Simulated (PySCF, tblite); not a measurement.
# C5H15BN2: geometry, infrared bands and NMR shifts, part 2 of 2

tblite 0.8.0 and PySCF 2.14.0. Atoms count from 0. Earlier steps stand in the parts before.

### 4 Shielding tensors: PBE0/pcSseg-1

Job settings and geometry (Å):

```
{"job": {"kind": "nmr", "xc": "PBE0", "basis": "pcSseg-1"}, "charge": 0, "multiplicity": 1}
C      2.373137     1.729846     0.679563
C      2.141395     0.426581    -0.088129
B      0.811430    -0.327455     0.424654
N      0.945196    -1.994785    -0.564744
N     -0.419122     0.237820    -0.026262
C     -1.717250    -0.112699     0.417213
C     -2.782534    -0.570032    -0.549496
C     -2.897997     0.767302     0.135719
H      3.258668     2.254890     0.320284
H      2.503383     1.522833     1.739320
H      1.514205     2.388410     0.570998
H      2.073925     0.669979    -1.152998
H      3.030448    -0.198370     0.030783
H      0.805794    -0.790905     1.512340
H      0.990070    -1.780147    -1.551089
H      1.774213    -2.490609    -0.269407
H      0.112982    -2.528536    -0.356224
H     -0.433769     0.817506    -0.851372
H     -1.687152    -0.609486     1.379618
H     -3.461074    -1.356515    -0.254885
H     -2.547886    -0.570194    -1.604249
H     -3.652822     0.889183     0.897290
H     -2.739992     1.652369    -0.463002
```

With the program's defaults for keys left out, this is: GIAO PBE0/pcSseg-1 NMR shielding, non-relativistic, gas phase.

Output:

```text
coarse grid: 17944 points
cycle   1  E = -333.3295069075  dE =  8.174e-01  |g| = 6.016e-01  |ddm| = 4.008e+00
cycle   2  E = -333.3047336796  dE =  2.477e-02  |g| = 7.035e-01  |ddm| = 1.418e+00
cycle   3  E = -333.4290002853  dE = -1.243e-01  |g| = 6.863e-02  |ddm| = 8.207e-01
cycle   4  E = -333.4297364892  dE = -7.362e-04  |g| = 3.663e-02  |ddm| = 8.557e-02
cycle   5  E = -333.4300198805  dE = -2.834e-04  |g| = 7.252e-03  |ddm| = 3.391e-02
cycle   6  E = -333.4300311560  dE = -1.128e-05  |g| = 1.918e-03  |ddm| = 7.723e-03
cycle   7  E = -333.4300319882  dE = -8.321e-07  |g| = 3.718e-04  |ddm| = 1.829e-03
final grid: 169816 points
cycle   8  E = -333.4706444088  dE = -6.071e-05  |g| = 1.125e-02  |ddm| = 3.996e-02
cycle   9  E = -333.4706324525  dE =  1.196e-05  |g| = 1.352e-02  |ddm| = 2.278e-02
cycle  10  E = -333.4706747880  dE = -4.234e-05  |g| = 7.058e-04  |ddm| = 1.207e-02
cycle  11  E = -333.4706748834  dE = -9.536e-08  |g| = 3.068e-04  |ddm| = 8.499e-04
cycle  12  E = -333.4706749036  dE = -2.019e-08  |g| = 5.911e-05  |ddm| = 2.754e-04
cycle  13  E = -333.4706749043  dE = -6.802e-10  |g| = 2.461e-05  |ddm| = 7.429e-05
converged SCF energy = -333.4706749043

GIAO shielding tensors (ppm)
atom      isotropic    diamagn.    paramagn.     s11        s22        s33       span
  0 C      173.431     245.435     -72.004    164.870    169.119    186.304     21.434
  1 C      168.053     251.594     -83.540    163.144    164.613    176.403     13.259
  2 B       92.561     191.523     -98.961     65.100     97.511    115.074     49.974
  3 N      214.339     319.947    -105.607    198.791    218.362    225.864     27.074
  4 N      188.175     323.631    -135.456    156.777    200.020    207.728     50.951
  5 C      153.180     237.510     -84.330    116.292    132.098    211.149     94.857
  6 C      176.813     255.819     -79.007    141.905    173.223    215.310     73.405
  7 C      178.721     256.037     -77.316    146.919    173.905    215.339     68.420
  8 H       30.628      27.963       2.665     25.732     27.906     38.246     12.515
  9 H       30.804      29.651       1.153     26.588     28.754     37.070     10.482
 10 H       30.831      31.247      -0.415     25.585     31.085     35.824     10.240
 11 H       31.695      34.260      -2.565     28.401     31.253     35.432      7.031
 12 H       31.282      32.813      -1.531     26.342     31.150     36.355     10.012
 13 H       27.999      33.516      -5.518     26.270     28.529     29.196      2.927
 14 H       31.004      33.011      -2.008     27.317     28.021     37.673     10.355
 15 H       30.311      31.632      -1.320     24.572     26.563     39.799     15.228
 16 H       29.579      32.686      -3.107     23.574     27.934     37.228     13.653
 17 H       31.723      37.438      -5.715     23.676     34.387     37.105     13.429
 18 H       29.333      30.849      -1.516     23.222     28.697     36.080     12.858
 19 H       31.377      30.977       0.400     25.777     27.078     41.276     15.499
 20 H       32.069      32.652      -0.583     27.573     29.690     38.945     11.372
 21 H       31.163      30.484       0.679     25.227     26.895     41.367     16.140
 22 H       31.607      32.054      -0.448     26.392     29.447     38.981     12.589
```

Wall time 2.2 min (1 thread of Intel Xeon at 2.50GHz, shared host); peak memory 0.95 GiB.

The references, computed at this level on geometries of the same kind, shield at (ppm): ¹H TMS 31.72, ¹³C TMS 186.9, ¹⁵N NH3 267.7, ¹¹B BF3·OEt2 100.1. Their shielding less the atom's gives the shift. The references are single molecules in the gas phase, so shifts against H2O, NH3, PH3, H3PO4 or CFCl3 are not on the usual liquid scales and can be off by tens of ppm. Atoms listed in one row are averaged.

| atoms | environment | σ (ppm) | δ (ppm) | δ scaled to CDCl3 |
| --- | --- | --- | --- | --- |
| C5 | three-membered-ring carbon | 153.2 | 33.7 | 31.0 |
| C1 | sp3 CH2 bonded to B | 168.1 | 18.9 | 16.5 |
| C0 | methyl carbon | 173.4 | 13.5 | 11.3 |
| C6 | three-membered-ring carbon | 176.8 | 10.1 | 8.0 |
| C7 | three-membered-ring carbon | 178.7 | 8.2 | 6.1 |
| H13 | hydrogen on a boron bonded to C, 2 N | 28.00 | 3.72 | – |
| H18 | hydrogen on a three-membered-ring carbon | 29.33 | 2.38 | 2.35 |
| H14, H15, H16 | hydrogen on a donor nitrogen of a Lewis adduct | 30.30 | 1.42 | – |
| H8, H9, H10 | hydrogen on a methyl carbon | 30.75 | 0.96 | 1.01 |
| H21 | hydrogen on a three-membered-ring carbon | 31.16 | 0.55 | 0.63 |
| H12 | hydrogen on an sp3 CH2 bonded to B | 31.28 | 0.43 | 0.52 |
| H19 | hydrogen on a three-membered-ring carbon | 31.38 | 0.34 | 0.43 |
| H22 | hydrogen on a three-membered-ring carbon | 31.61 | 0.11 | 0.21 |
| H11 | hydrogen on an sp3 CH2 bonded to B | 31.70 | 0.02 | 0.13 |
| H17 | hydrogen on a nitrogen bonded to C, B | 31.72 | -0.01 | – |
| H20 | hydrogen on a three-membered-ring carbon | 32.07 | -0.35 | -0.23 |
| B2 | boron bonded to C, 2 N, H | 92.6 | 7.5 | – |
| N4 | nitrogen bonded to C, B, H | 188.2 | 79.6 | – |
| N3 | donor nitrogen of a Lewis adduct | 214.3 | 53.4 | – |

The scaled column applies a straight-line fit of computed shieldings to shifts measured in CDCl3 (root-mean-square error 0.16 ppm for H, 1.9 ppm for C).

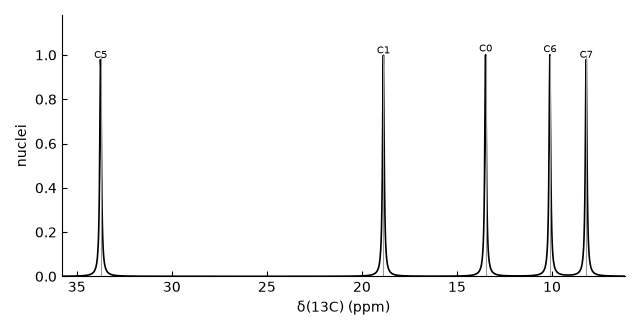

¹³C lines at the computed shifts, without couplings. Lines are broadened to a width of 0.10 ppm (Lorentzian).

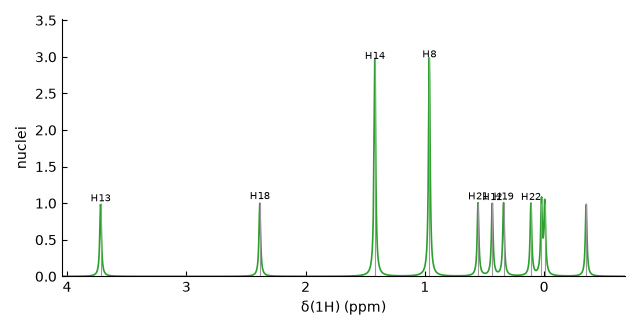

¹H lines at the computed shifts, without couplings. Lines are broadened to a width of 0.02 ppm (Lorentzian).

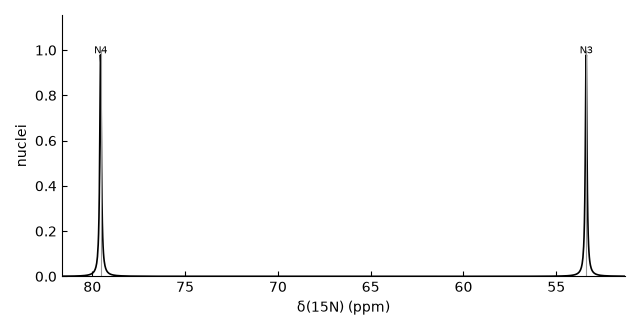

¹⁵N lines at the computed shifts, without couplings. Lines are broadened to a width of 0.10 ppm (Lorentzian).

Charges from the same density, by scheme (e):

| atoms | Mulliken | IAO | Hirshfeld | ESP fit |
| --- | --- | --- | --- | --- |
| C0 | -0.28 | -0.40 | -0.12 | -0.32 |
| C1 | -0.47 | -0.38 | -0.16 | -0.15 |
| B2 | 0.34 | 0.06 | 0.07 | 0.55 |
| N3 | -0.42 | -0.53 | -0.15 | -0.85 |
| N4 | -0.49 | -0.44 | -0.20 | -0.79 |
| C5 | -0.06 | -0.01 | 0.01 | 0.18 |
| C6 | -0.23 | -0.33 | -0.11 | -0.25 |
| C7 | -0.20 | -0.31 | -0.10 | -0.45 |

ESP fit charges:

C0 -0.32; C1 -0.15; B2 0.55; N3 -0.85; N4 -0.79; C5 0.18; C6 -0.25; C7 -0.45; H8 0.09; H9 0.07; H10 0.07; H11 0.01; H12 0.02; H13 -0.20; H14 0.32; H15 0.33; H16 0.33; H17 0.38; H18 0.11; H19 0.10; H20 0.11; H21 0.17; H22 0.17

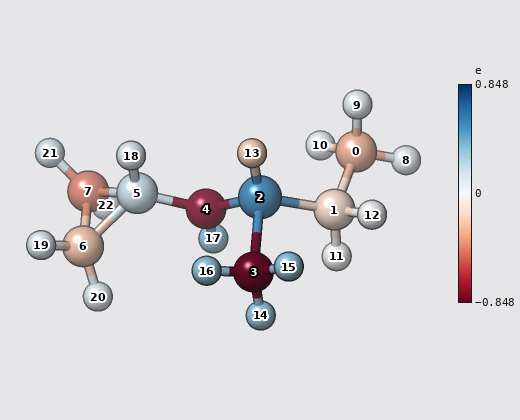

ESP fit charges, as colours on the atoms.

Mayer bond orders: C0–C1 1.07, C1–B2 0.95, B2–N3 0.32, B2–N4 1.08, N4–C5 1.02, C5–C6 0.94, C6–C7 0.96, C7–C5 0.96.

Ring of atoms C5, C6, C7: NICS(0) -40.5, NICS(1) -8.2, NICS(1)zz -20.3 ppm (means of both faces).

The two faces differ (NICS(1)zz -17.5 and -23.1 ppm).

In rings of three or four atoms NICS is ruled by the nearby σ bonds, so it says little on aromaticity.

The fields below are evaluated on a grid from the run's orbitals.

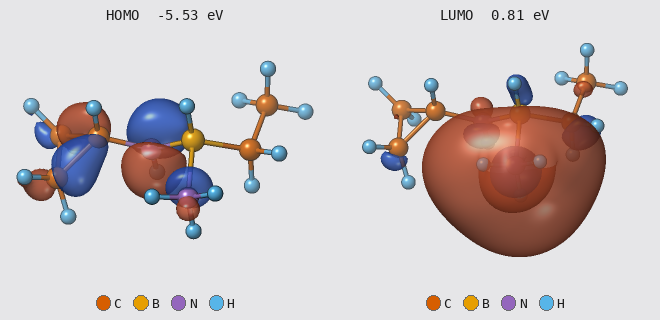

PBE0/pcSseg-1 orbitals near the gap, drawn at the value that encloses 70 % of each; the two colours are the two signs.

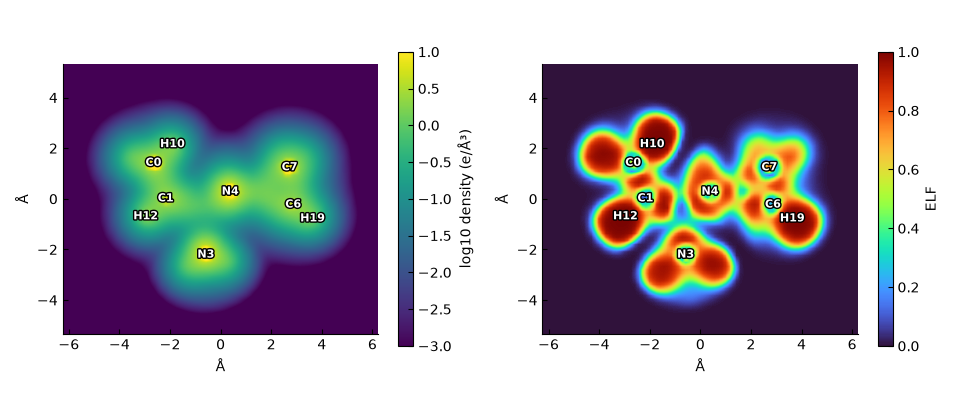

Density (left) and ELF (right) in a plane through or near 9 of the atoms.

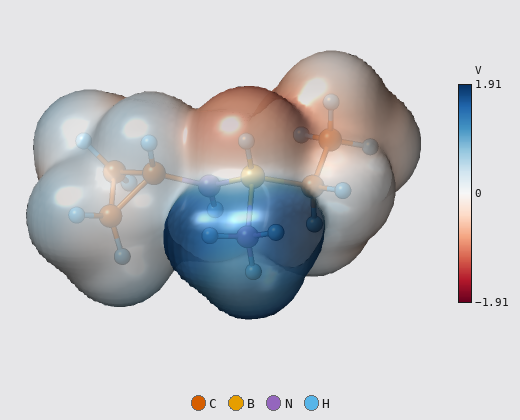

Electrostatic potential on the surface of density 0.002 e/bohr³; red is low, blue high. It runs from -1.42 V near N4 to 1.91 V near H14.

### 5 Results

This closing draws on all 2 parts.

```
                                                              quantity                                                                   value
                             strongest single infrared mode (GFN2-xTB)                                                   1435 cm⁻¹, 211 km/mol
                                          zero-point energy (GFN2-xTB)                                                          126.6 kcal/mol
                                ¹³C shifts against TMS (PBE0/pcSseg-1)                                         33.7, 18.9, 13.5, 10.1, 8.2 ppm
¹H shifts against TMS (PBE0/pcSseg-1, means over atoms taken as alike)  3.72, 2.38, 1.42, 0.96, 0.55, 0.43, 0.34, 0.11, 0.02, -0.01, -0.35 ppm
                           ¹¹B shifts against BF3·OEt2 (PBE0/pcSseg-1)                                                                 7.5 ppm
                                ¹⁵N shifts against NH3 (PBE0/pcSseg-1)                                                          79.6, 53.4 ppm
                                 surface potential, least and greatest                                                      -1.42 V and 1.91 V
```

The optimisation took 213 steps and gained 0.985 eV; among the close pairs (by a distance rule), B2–N3 changed most, from 1.532 to 1.943 Å. No mode is imaginary among the 63: a minimum at this level. Unscaled tight-binding wavenumbers are off by several per cent, some by more. Its intensities can rank the bands wrongly. At PBE0/pcSseg-1: Shielding is most anisotropic at C5 (span 95 ppm, paramagnetic term -84 ppm).
